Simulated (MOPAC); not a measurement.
# C3H6O (cyclopropanol) at PM7

Aim: the vertical ionisation energy of C3H6O (cyclopropanol) at PM7, from 2 runs. 

Program for the calculation: MOPAC 23.2.5.

1 further run of the same task is left out (set aside as unsound or not needed).

## 1. Starting point

C3H6O has 10 atoms, charge 0, and is taken as a singlet. As SMILES, `OC1CC1`. The shape was relaxed beforehand at PM7. This is one conformer, not always the lowest.

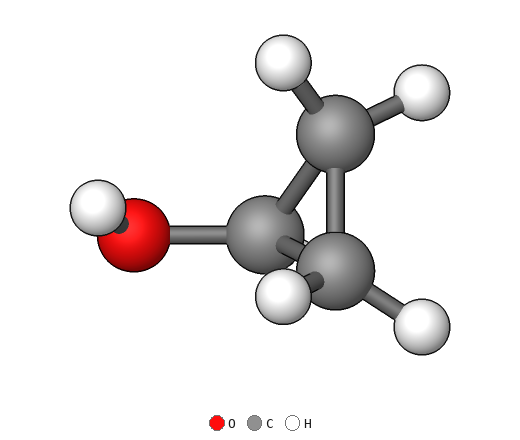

The structure, seen from a chosen angle (oxygen red, carbon grey, hydrogen white).

## 2. Vibrational wavenumbers at PM7

Contents of input.mop:

```
PM7 THERMO(298,398,100) FORCE AUX(PRECISION=6) T=10M THREADS=1
C3H6O charge 0
OC1CC1
O     -0.862991 +1     0.960963 +1    -1.179110 +1
C     -0.600233 +1     0.365783 +1     0.038549 +1
C      0.138520 +1    -0.951505 +1     0.087070 +1
C      0.816932 +1     0.318145 +1     0.560878 +1
H     -0.141639 +1     0.813872 +1    -1.826390 +1
H     -1.461577 +1     0.590712 +1     0.668785 +1
H     -0.150757 +1    -1.711101 +1     0.806317 +1
H      0.467046 +1    -1.426709 +1    -0.831320 +1
H      1.011981 +1     0.465070 +1     1.618415 +1
H      1.627179 +1     0.744758 +1    -0.021155 +1
```

Command:

```bash
$ mopac input.mop
```

input.out:

```text
MOPAC v23.2.5
PM7 CALCULATION RESULTS
[...]
           Empirical Formula: C3 H6 O  =    10 atoms
      MOLECULAR POINT GROUP   :   Cs
[...]
 DIPOLE           X         Y         Z       TOTAL
 POINT-CHG.     1.110     0.583     0.408     1.318
 HYBRID        -0.235     0.443     0.313     0.591
 SUM            0.875     1.026     0.720     1.529
          GRADIENT NORM =   0.07536
[...]
          ZERO POINT ENERGY      49.328 KCAL/MOL
[...]
 FREQUENCY           281.88         O  1 -- H  5         +55.7% ( 98.2%)      0.0%
[...]
 FREQUENCY           375.26         C  3 -- C  4         +18.8% (135.3%)      0.0%
[...]
 FREQUENCY          2742.75         C  2 -- H  6         +66.5% ( 82.9%)    100.0%
[...]
 FREQUENCY          2787.81         C  4 -- H  9         +23.7% ( 48.1%)     96.3%
[...]
 FREQUENCY          2794.61         C  4 -- H 10         +25.0% ( 49.3%)     95.3%
[...]
 FREQUENCY          2816.59         O  1 -- H  5         +91.6% ( 95.5%)     98.8%
[...]
   TEMP. (K)   PARTITION FUNCTION   H.O.F.    ENTHALPY  HEAT CAPACITY ENTROPY
                                   KCAL/MOL   CAL/MOLE    CAL/K/MOL  CAL/K/MOL
 298.00  VIB.     0.2045D+01                   951.9073     9.2293     4.6157
         ROT.     0.3338D+05                   888.2803     2.9808    23.6792
         INT.     0.6826D+05                  1840.1876    12.2101    28.2949
         TRA.     0.4279D+27                  1480.4672     4.9680    38.0961
         TOT.                      -28.616    3320.6548    17.1781    66.3910
 298.00  VIB.     0.2045D+01                   951.9073     9.2293     4.6157
         ROT.     0.3338D+05                   888.2803     2.9808    23.6792
[...]
           FORCE CONSTANT IN CARTESIAN COORDINATES (Millidynes/A)
    ATOM   CHEMICAL       X               Y               Z
   NUMBER   SYMBOL  FORCE CONSTANT  FORCE CONSTANT  FORCE CONSTANT
      1       O        7.241771        3.322914        1.873871
      2       C        9.149515        7.336807        5.435641
      3       C        6.221053        8.236829        5.343996
      4       C        6.220671        4.582395        8.998812
      5       H        1.758331        2.418188        1.236076
      6       H        1.139746        2.806238        1.662632
      7       H        3.069496        0.789709        1.661707
      8       H        1.445366        3.468586        0.607840
      9       H        3.069051        1.360960        1.090902
     10       H        1.445594        0.849155        3.227043
[...]
 * JOB ENDED NORMALLY *
[...]
```

Run time: 0.14 s. Hardware: 1 thread of Arm Neoverse N1, shared host.

## 3. The doublet cation: a single-point energy at PM7

Contents of job.mop:

```
pm7 1scf doublet charge=1 disp threads=1 aux(precision=6)
C3H6O charge 1

O     -0.862991 +1     0.960963 +1    -1.179110 +1
C     -0.600233 +1     0.365783 +1     0.038549 +1
C      0.138520 +1    -0.951505 +1     0.087070 +1
C      0.816932 +1     0.318145 +1     0.560878 +1
H     -0.141639 +1     0.813872 +1    -1.826390 +1
H     -1.461577 +1     0.590712 +1     0.668785 +1
H     -0.150757 +1    -1.711101 +1     0.806317 +1
H      0.467046 +1    -1.426709 +1    -0.831320 +1
H      1.011981 +1     0.465070 +1     1.618415 +1
H      1.627179 +1     0.744758 +1    -0.021155 +1
```

Command:

```bash
$ mopac job.mop
```

job.out:

```text
MOPAC v23.2.5
PM7 CALCULATION RESULTS
[...]
           Empirical Formula: C3 H6 O  =    10 atoms
      MOLECULAR POINT GROUP   :   Cs
[...]
     SCF FIELD WAS ACHIEVED
[...]
                              SUM =        200.39682 KCAL/MOL = FINAL HEAT OF FORMATION
          TOTAL ENERGY            =       -734.09677 EV
          ELECTRONIC ENERGY       =      -2370.84261 EV
          CORE-CORE REPULSION     =       1636.74584 EV
          COSMO AREA              =         98.14 SQUARE ANGSTROMS
          COSMO VOLUME            =         81.93 CUBIC ANGSTROMS
          IONIZATION POTENTIAL    =         17.945373 EV
          ALPHA SOMO LUMO (EV)    =        -17.945 -5.230
          BETA  SOMO LUMO (EV)    =        -17.977 -9.533
          NO. OF ALPHA ELECTRONS  =         12
          NO. OF BETA  ELECTRONS  =         11
          MOLECULAR WEIGHT        =         58.0798         POINT GROUP:  Cs
[...]
                             CARTESIAN COORDINATES
   1    O       -0.862991000     0.960963000    -1.179110000
   2    C       -0.600233000     0.365783000     0.038549000
   3    C        0.138520000    -0.951505000     0.087070000
   4    C        0.816932000     0.318145000     0.560878000
   5    H       -0.141639000     0.813872000    -1.826390000
   6    H       -1.461577000     0.590712000     0.668785000
   7    H       -0.150757000    -1.711101000     0.806317000
   8    H        0.467046000    -1.426709000    -0.831320000
   9    H        1.011981000     0.465070000     1.618415000
  10    H        1.627179000     0.744758000    -0.021155000
           Empirical Formula: C3 H6 O  =    10 atoms
[...]
              NET ATOMIC CHARGES AND DIPOLE CONTRIBUTIONS
  ATOM NO.   TYPE          CHARGE      No. of ELECS.   s-Pop       p-Pop
    1          O           0.035989        5.9640     1.87020     4.09381
    2          C          -0.005652        4.0057     1.11667     2.88898
    3          C          -0.228254        4.2283     1.08226     3.14600
    4          C          -0.227541        4.2275     1.08238     3.14516
    5          H           0.313146        0.6869     0.68685
    6          H           0.240228        0.7598     0.75977
    7          H           0.228490        0.7715     0.77151
    8          H           0.207563        0.7924     0.79244
    9          H           0.228468        0.7715     0.77153
   10          H           0.207563        0.7924     0.79244
 DIPOLE           X         Y         Z       TOTAL
 POINT-CHG.     0.632    -0.252    -0.234     0.720
 HYBRID        -0.033     0.220    -0.542     0.586
 SUM            0.599    -0.033    -0.776     0.981
[...]
                    (S**2)  =    0.758803
[...]
 * JOB ENDED NORMALLY *
[...]
```

Run time: 0.04 s. Hardware: 1 thread of Arm Neoverse N1, shared host.

## 4. What came out

Level: PM7.

| quantity | value |
| --- | --- |
| run 2, PM7: heat of formation | -28.6 kcal/mol |
| run 2, PM7: lowest harmonic wavenumber | 282 cm⁻¹ |
| run 2, PM7: highest harmonic wavenumber | 2817 cm⁻¹ |
| run 2, PM7: zero-point energy | 206.4 kJ/mol |
| doublet cation: total energy | -26.97756 Eh |
| doublet cation: HOMO energy (over α and β) | -17.95 eV |
| doublet cation: LUMO energy (over α and β) | -9.53 eV |
| doublet cation: dispersion energy | -0.73 kJ/mol |
| doublet cation: heat of formation | 200.4 kcal/mol |
| doublet cation: ⟨S²⟩ | 0.759 |
| vertical ionisation energy (to the doublet cation) | 9.931 eV |

The vertical ionisation energy comes to 9.93 eV (229 kcal/mol). All 24 modes (run 2, PM7) are real, so the shape is a minimum at this level.
